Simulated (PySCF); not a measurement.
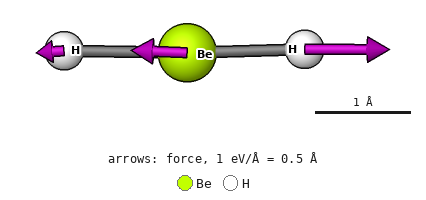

Starting geometry of BeH₂ with the computed forces as purple arrows. Style: ball-and-stick. Shown face on.

The start comes from GFN2-xTB. Its atoms were then displaced at random by about 0.01 Å.

These are results of PBE0-D3(BJ)/def2-SVP geometry optimisation, gas phase (PySCF 2.14.0, density-fitted response routines), not measurements. 

**Is this structure relaxed? If not, where do the atoms go?**

It isn't relaxed: the largest force vector, on an H atom, is 1.82 eV/Å. The atoms end up moving mostly along the starting forces (cosine between the two patterns 0.88). The atom that moves furthest after the best rigid fit is an H atom (0.077 Å). By element the largest moves are H 0.077 Å, Be 0.028 Å. Some distances before and after: Be–H 1.243 → 1.339 Å, Be–H 1.302 → 1.339 Å. Bond angles that change, for instance: H–Be–H 177.4° → 180.0°. After 4 geometry steps the energy has fallen by 9.10 kJ/mol. Cost: 1.2 s on 1 thread of Intel(R) Xeon(R) Platinum 8259CL CPU @ 2.50GHz, with other jobs on the host.
